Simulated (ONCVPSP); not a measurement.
# Ra: pseudopotential generation

- system: radium (Ra, Z = 88), core [Xe] 4f14 5d10, reference valence 6s2 6p6 (an ion of charge +2), valence charge 10.
- method: ONCV potential, PBE, fully relativistic, made with ONCVPSP 4.0.1

**Outcome**

- outcome: ended with an error
- hardware: 1 CPU thread, shared host

**What went wrong**

The generator stopped with the message “ERROR pspot: first pseudo wave function has node, program will stop”. In words: the optimised pseudo-wave of the first projector has a node, so the radial equation cannot be inverted for a potential. It was at work on the s channel when it stopped.

**Input file**
```
# ATOM AND REFERENCE CONFIGURATION
# atsym  z   nc   nv     iexc    psfile
  Ra 88.00   13    2        4      upf
#
#   n    l    f
    1    0    2.00
    2    0    2.00
    2    1    6.00
    3    0    2.00
    3    1    6.00
    3    2   10.00
    4    0    2.00
    4    1    6.00
    4    2   10.00
    4    3   14.00
    5    0    2.00
    5    1    6.00
    5    2   10.00
    6    0    2.00
    6    1    6.00
#
# PSEUDOPOTENTIAL AND OPTIMIZATION
# lmax
    2
#
#   l,   rc,      ep,       ncon, nbas, qcut
    0    2.05    0.00    4    8    7.30
    1    2.80    0.00    5   10    3.80
    2    2.20    0.35    3    6    4.50
#
# LOCAL POTENTIAL
# lloc, lpopt,  rc(5),   dvloc0
    4    4    2.00    1.00
#
# VANDERBILT-KLEINMAN-BYLANDER PROJECTORs
# l, nproj, debl
    0    1    3.00
    1    3    3.50
    2    1    1.20
#
# MODEL CORE CHARGE
# icmod, fcfact, rcfact
    0    0.00    0.00
#
# LOG DERIVATIVE ANALYSIS
# epsh1, epsh2, depsh
   -3.00    5.00    0.02
#
# OUTPUT GRID
# rlmax, drl
    6.00    0.01
#
# TEST CONFIGURATIONS
# ncnf
    4
# nvcnf
#   n    l    f
    3
    6    0    2.00
    6    1    6.00
    7    0    2.00
#
    3
    6    0    2.00
    6    1    6.00
    7    0    1.00
#
    3
    6    0    2.00
    6    1    6.00
    7    0    1.50
#
    3
    6    0    1.00
    6    1    6.00
    7    0    2.00
#
```

Launched with:
```bash
oncvpspr.x < Ra.dat > Ra.out
```

**The program's output (extracts)**
```
ONCVPSP  (Optimized Norm-Conservinng Vanderbilt PSeudopotential)
relativistic version 4.0.1

#   n    l    f        energy (Ha)
    1    0    2.00    -3.8232391D+03
    2    0    2.00    -7.0223373D+02
    2    1    6.00    -5.6293687D+02    -6.7600293D+02
    3    0    2.00    -1.7449020D+02
    3    1    6.00    -1.3688334D+02    -1.6262210D+02
    3    2   10.00    -1.1251770D+02    -1.1785198D+02
    4    0    2.00    -4.3142214D+01
    4    1    6.00    -3.1325446D+01    -3.7877683D+01
    4    2   10.00    -2.1655321D+01    -2.2871714D+01
    4    3   14.00    -1.0288502D+01    -1.0590925D+01
    5    0    2.00    -9.3235859D+00
    5    1    6.00    -5.9321278D+00    -7.3689318D+00
    5    2   10.00    -2.8994878D+00    -3.1034489D+00
    6    0    2.00    -1.7266941D+00
    6    1    6.00    -9.9560486D-01    -1.2077582D+00

Reference configufation results
  iterations    22
  all-electron total energy (Ha)   -2.50497016D+04

Begin loop to  construct optimized pseudo wave functions
and semi-local pseudopoentials for all angular momenta

Calculating optimized projector #   1

 for l=   0

    Fraction of norm inside rc  0.783665
    Optimizing pswf for qcut=   7.29 a_B^-1,  ecut=  26.61 Ha
    Residual kinetic energy error=  1.55D-08 Ha
 ERROR pspot:  first pseudo wave function has node,          program will stop
 ERROR pspot: try changing psp parameters for this l
```

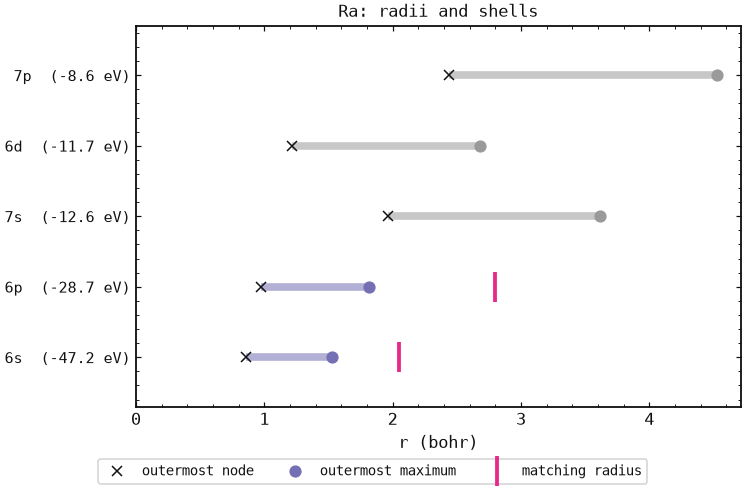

*Outer shells of the all-electron reference atom: each bar runs from the outermost node (or the nucleus) to the outermost maximum of u(r); the tick is the radius chosen for the pseudo-wave. Shells without a tick have no pseudo-wave of their own. Levels, nodes and maxima are from ld1.x, scalar-relativistic.*

- Radii against the shells: 6s: 2.05 bohr, outside the maximum; 6p: 2.80 bohr, outside the maximum.

Run time: the ONCVPSP run behind this lasted 0.2 s of wall time on one thread (processor not recorded).
